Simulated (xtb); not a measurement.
Si2PH6Cl: energy and gradient calculation

- system: Si2PH6Cl, SMILES [SiH3]P[SiH2]Cl
- method: GFN-FF (xtb 6.7.1)

A bond length was changed on purpose from its optimised value.

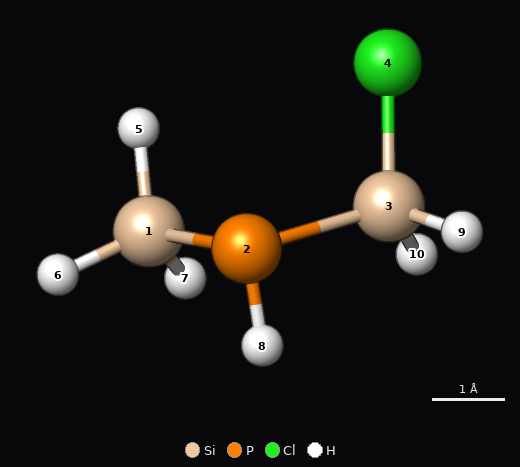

Figure 1. The input geometry (ball-and-stick view, seen at a tilt; atoms are numbered from 1 in the order of the input). Bond lengths as drawn: Cl–Si 2.01 Å, H–P 1.38 Å, H–Si 1.46 to 1.68 Å and P–Si 2.23 to 2.24 Å.

Input file (struc.xyz)
```
10

Si    -0.446724     1.694389     0.214337
P     -0.589414    -0.243771     1.321987
Si     0.715506    -1.601421     0.126597
Cl     2.623036    -1.069951     0.484507
H      0.895376     2.221989     0.445487
H     -1.469254     2.564629     0.792307
H     -0.682074     1.544039    -1.225033
H     -1.759824    -0.674661     0.730437
H      0.505816    -2.964831     0.605027
H      0.481840    -1.541150    -1.539720
```

Hardware: 1 thread of Intel Xeon @ 2.50GHz (Skylake/Cascade Lake), 16 GiB of memory available, shared host.

Command:
```bash
xtb struc.xyz --gff --grad | tee out.txt
```

Output
```
* xtb version 6.7.1
   ID    Z sym.   atoms
    1   14 Si     1, 3
    2   15 P      2
    3   17 Cl     4
    4    1 H      5-10

           -------------------------------------------------
          |                Calculation Setup                |
           -------------------------------------------------

          program call               : xtb struc.xyz --gff --grad
          coordinate file            : struc.xyz
          omp threads                :                     1

          ==================== Thresholds ====================
          CN  :   150.00000
          rep :   500.00000
          disp:  2500.00000
          HB1 :   250.00000
          HB2 :   450.00000

          Pauling EN used:
          Z : 1  EN :  2.20
          Z :14  EN :  1.90
          Z :15  EN :  2.19
          Z :17  EN :  3.16
          electric field strengths (au): 0.000

           -------------------------------------------------
          |           Force Field Initialization            |
           -------------------------------------------------

          distances ...
          ----------------------------------------
          generating topology and atomic info file ...
          pair mat ...
          computing topology distances matrix with Floyd-Warshall algo ...
          making topology EEQ charges ...
          #fragments for EEQ constrain: 1
          ----------------------------------------
          generating topology and atomic info file ...
          pair mat ...
          computing topology distances matrix with Floyd-Warshall algo ...
          making topology EEQ charges ...
          #fragments for EEQ constrain: 1
          rings ...
          # BATM   42
          # H in HB   6

  atom   neighbors  erfCN metchar sp-hybrid imet pi  qest     coordinates
    1  Si      4    3.46   0.04         3    0    0   0.038   -0.844186    3.201931    0.405038
    2  P       3    2.78   0.00         3    0    0  -0.019   -1.113831   -0.460660    2.498193
    3  Si      4    3.34   0.13         3    0    0   0.117    1.352110   -3.026247    0.239234
    4  Cl      1    0.98   0.00         0    0    0  -0.202    4.956820   -2.021914    0.915586
    5  H       1    0.96   0.01         0    0    0   0.010    1.692015    4.198951    0.841848
    6  H       1    0.96   0.01         0    0    0   0.010   -2.776488    4.846446    1.497243
    7  H       1    0.96   0.01         0    0    0   0.010   -1.288933    2.917811   -2.314977
    8  H       1    0.98   0.00         0    0    0   0.023   -3.325585   -1.274925    1.380326
    9  H       1    0.96   0.01         0    0    0   0.007    0.955854   -5.602719    1.143335
   10  H       1    0.76   0.07         0    0    0   0.007    0.910546   -2.912351   -2.909649

          #atoms :   10
          #bonds :   9
          #angl  :   15
          #tors  :   11
          #nmol  :   1
          #optfrag :   1
           -------------------------------------------------
          |                   G F N - F F                   |
          |          A general generic force-field          |
          |                  Version 1.0.3                  |
           -------------------------------------------------
          Number of HB bonds (bound hydrogen)     156
          Number of HB bonds (unbound hydrogen)   24
          Number of XB bonds                      0

 E+G (total)                   0 d,  0 h,  0 min,  0.000 sec
 distance/D3 list               ...        0 min,  0.000 sec (  0.757%)
 non bonded repulsion           ...        0 min,  0.000 sec ( 12.678%)
 dCN                            ...        0 min,  0.000 sec (  3.680%)
 EEQ energy and q               ...        0 min,  0.000 sec (  8.991%)
 D3                             ...        0 min,  0.000 sec ( 10.033%)
 EEQ gradient                   ...        0 min,  0.000 sec (  4.605%)
 bonds                          ...        0 min,  0.000 sec (  7.807%)
 bend and torsion               ...        0 min,  0.000 sec ( 18.056%)
 bonded ATM                     ...        0 min,  0.000 sec (  7.176%)
 HB/XB (incl list setup)        ...        0 min,  0.000 sec ( 20.073%)

         :::::::::::::::::::::::::::::::::::::::::::::::::::::
         ::                     SUMMARY                     ::
         :::::::::::::::::::::::::::::::::::::::::::::::::::::
         :: total energy              -0.786618825333 Eh    ::
         :: gradient norm              0.097883012577 Eh/a0 ::
         ::.................................................::
         :: bond energy               -0.832524777346 Eh    ::
         :: angle energy               0.027999981793 Eh    ::
         :: torsion energy             0.000019821262 Eh    ::
         :: repulsion energy           0.033819232077 Eh    ::
         :: electrostat energy        -0.008956286445 Eh    ::
         :: dispersion energy         -0.006692171000 Eh    ::
         :: HB energy                 -0.000000001892 Eh    ::
         :: XB energy                  0.000000000000 Eh    ::
         :: bonded atm energy         -0.000284623781 Eh    ::
         :: external energy            0.000000000000 Eh    ::
         :: add. restraining           0.000000000000 Eh    ::
         :: total charge               0.000000000000 e     ::
         :::::::::::::::::::::::::::::::::::::::::::::::::::::

           -------------------------------------------------
          |                Property Printout                |
           -------------------------------------------------

molecular dipole:
                 x           y           z       tot (Debye)
 q only:       -0.957       0.234      -0.178       2.545

           -------------------------------------------------
          | TOTAL ENERGY               -0.786618825333 Eh   |
          | GRADIENT NORM               0.097883012577 Eh/α |
           -------------------------------------------------
########################################################################
[WARNING] Runtime exception occurred
-1- gfnff_setup: Could not read topology file.
########################################################################

------------------------------------------------------------------------
------------------------------------------------------------------------
 total:
 *  cpu-time:     0 d,  0 h,  0 min,  0.003 sec
 * ratio c/w:     1.000 speedup
 SCF:
 *  cpu-time:     0 d,  0 h,  0 min,  0.000 sec
 * ratio c/w:     1.000 speedup
```

Standard error
```
normal termination of xtb
```

Key numbers

| quantity | value |
| --- | --- |
| outcome | converged |
| total energy | −0.786619 hartree |
| dispersion energy | −0.006692 hartree |
| largest force | 3.771 eV/Å |
| dipole moment | 2.54 D |
| peak memory | 0.068 GiB |
